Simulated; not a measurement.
CH$_{6}$FNOSi (SMILES NCO[SiH2]F)

Input file:

```
crystal:
  periodic: [false, false, false]
  atoms:
    - {symbol: N, position_ang: [-0.290793, 1.302366, -1.257793]}
    - {symbol: C, position_ang: [-0.687969, -0.009613, -0.899061]}
    - {symbol: O, position_ang: [-0.684923, -0.280285, 0.512027]}
    - {symbol: Si, position_ang: [0.594921, -0.831038, 1.343160]}
    - {symbol: F, position_ang: [1.747444, 0.278973, 1.410151]}
    - {symbol: H, position_ang: [-0.884656, 2.002148, -0.833465]}
    - {symbol: H, position_ang: [0.668912, 1.496190, -1.004016]}
    - {symbol: H, position_ang: [-0.036497, -0.731516, -1.403969]}
    - {symbol: H, position_ang: [-1.714173, -0.178982, -1.227695]}
    - {symbol: H, position_ang: [1.207735, -1.997282, 0.661053]}
    - {symbol: H, position_ang: [0.145300, -1.108064, 2.720307]}
basis:
  gaussian: {orbitals: def2-TZVPP}
hamiltonian: {xc: pbe0, dispersion: d4}
output: {orbitals: {seedname: orbitals}}
```

Launched as:

```sh
dft run in.yaml --threads 4 --pin off --events-out ev --progress --plain --max-ram 10444MiB
```

Geometry: PBE0-D4/def2-TZVP.

Theory: RKS PBE0-D4/def2-TZVPP.

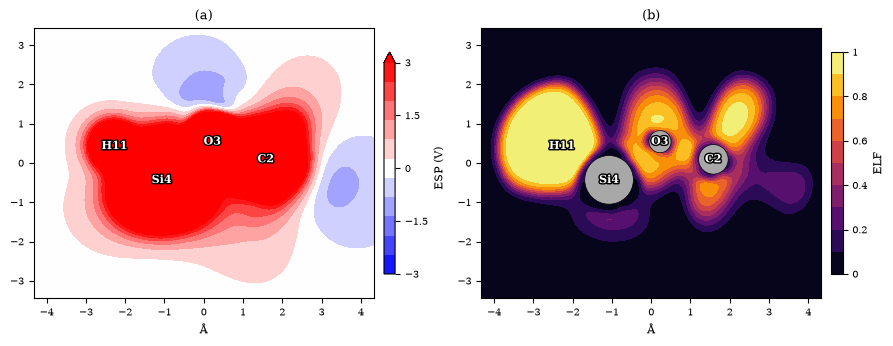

Figure 1. (a) molecular electrostatic potential; (b) electron localisation function on the plane of atoms O3, Si4 and H11. Grey discs cover the atomic cores in the ELF map.

Question: Interpret the plot.

Answer:
- Atoms in the plane: C, O, Si and H.
- C–O (1.44 Å): the ELF peaks at about 0.85 between the atoms (a shared but strongly polarised pair).
- Si–O (1.62 Å): the ELF peaks at about 0.85 between the atoms: a short, strongly polar bond.
- Si–H (1.47 Å): the ELF climbs to about 1 towards the hydrogen, as it does in any bond to H.
- The ELF also peaks beside O3, away from the bonds: lone-pair regions.
- In this plane, outside the dense part of the molecule, the potential is most negative (−1.3 V) near O3.

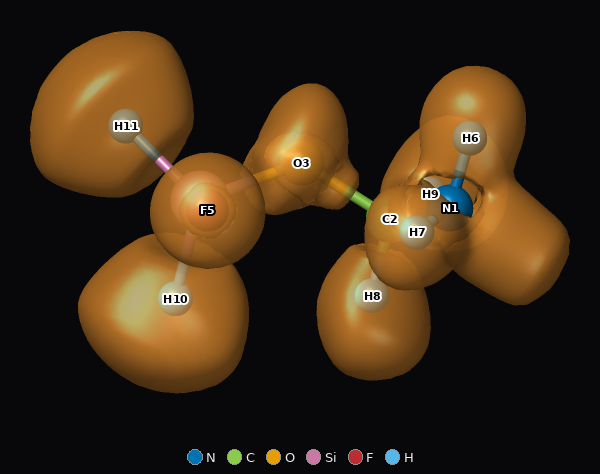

Figure 2. Isosurface of the electron localisation function at 0.75 (orange), seen from one side. Only the valence region is drawn (cores and ρ < 0.01 e/Å³ removed).

Question: Describe the localisation domains.

Answer: At this value the surface marks out four regions around hydrogen nuclei, one region on O in which the atom's valence shell and bonds are merged, one region wrapped around F (its lone pairs, merged into a ring or cap) and one joined region spread over several atoms (H, N), in which their bonds and any lone pairs are merged. Profiles from the grid: C–N (1.42 Å): the ELF peaks at about 0.95 between the atoms; localised, covalent bonding.

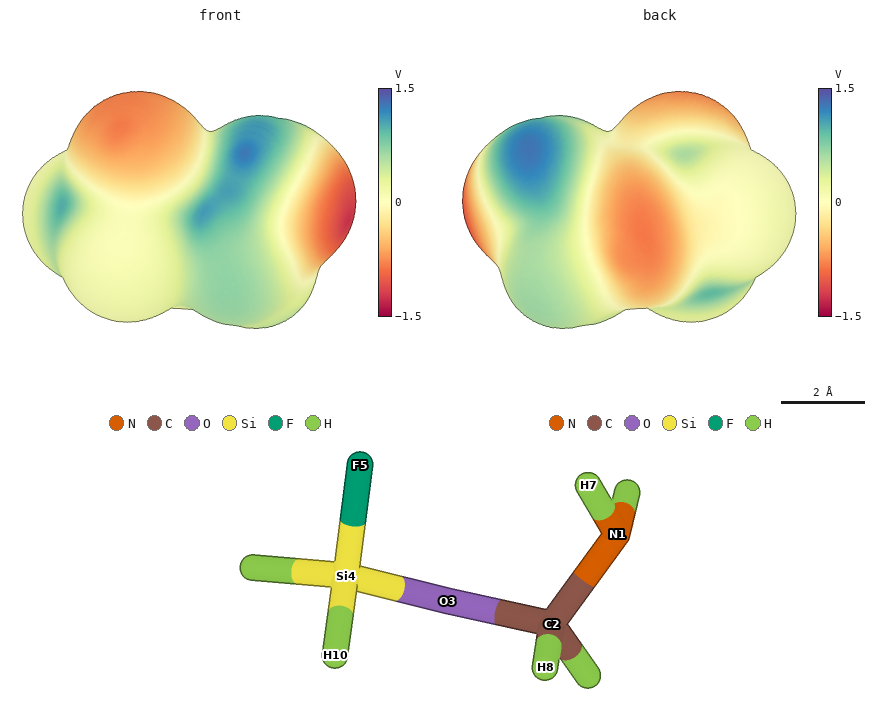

Figure 3. The molecular electrostatic potential painted on the density surface at 0.001 e/bohr³, seen from the front and from behind; the colour scale runs from red (negative) to blue (positive). The bare structure is drawn below in the same view.

Question: Describe the electrostatic potential map.

Answer: The most negative region (about −1.2 V, or −28 kcal/mol for a unit charge) lies over N1, the most positive (about +1.3 V, or +30 kcal/mol for a unit charge) over H6 and H7. N1 is a likely acceptor of a hydrogen bond.

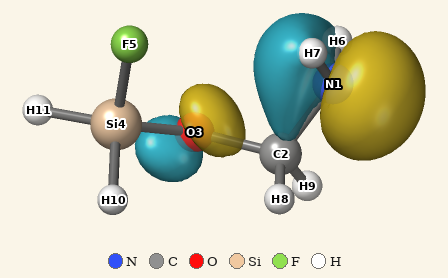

Figure 4. The HOMO at ±0.15 Å⁻³ᐟ² (yellow and cyan are the two phases), seen at a tilt.

Question: Describe this orbital and give its energy.

Answer: By Hirshfeld shares it lies mainly on N1 (about 65 %), O3 (about 10 %) and C2 (about 5 %); largely a lone pair of N1. Its energy is −7.69 eV.

The PBE0-D4/def2-TZVPP single point behind this (11 atoms in its input) took 2.6 s of wall time on 4 threads of Arm Neoverse V2. The host was shared with other jobs. The program was a development build.
